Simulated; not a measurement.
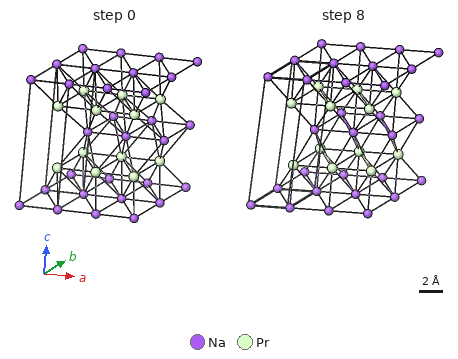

The structure of solid NaPr (a generated structure, set up in P1) (coarse preliminary run) before (left) and after (right) a relaxation, at one scale.

A ball-and-stick model of the cell of the calculation, repeated 3 × 2 × 1 with one cell outlined, seen from a free direction.

All numbers below come from DFT PBE, scalar-relativistic, plane waves, PAW; 4f electrons in the core of a trivalent norm-conserving potential. Set-up: plane-wave cutoff 660 eV; k-point mesh 6 × 6 × 2; occupations gaussian; smearing width 0.1 eV; no spin polarisation; cell and atoms relaxed; force threshold 0.04 eV/Å; at most 70 steps.

### Summarise the run.

Over 7 accepted moves (8 points after the start) the energy falls by 10.8 meV per atom. The largest force component goes from 0.028 to 0.0055 eV/Å. The pressure goes from 0.21 to −0.05 GPa. The SCF was repeated once at an unchanged geometry on a basis and grid sized afresh for the cell, which shifted the energy by less than 0.05 meV per atom at most. A Na atom moves most relative to the cell: 0.61 Å along [−1 −1 0]. Largest moves by element: Na 0.61 Å, Pr 0.43 Å. Cell: a 3.514 → 3.567 Å (+1.5 %), b 3.516 → 3.570 Å (+1.5 %), c 12.919 → 13.130 Å (+1.6 %), α 85.2° → 81.5°, β 85.3° → 81.5°, γ 62.3° → 59.9°. Volume +1.3 %. Some distances before and after: Na–Pr 4.322 → 3.892 Å, Na–Pr 4.226 → 3.811 Å, Na–Pr 4.063 → 3.820 Å, Na–Pr 4.006 → 3.816 Å. The space group stays P1 (No. 1). The run took 7.5 min on 1 thread of AMD EPYC (Zen 3), on a shared host, peak memory 0.54 GiB.
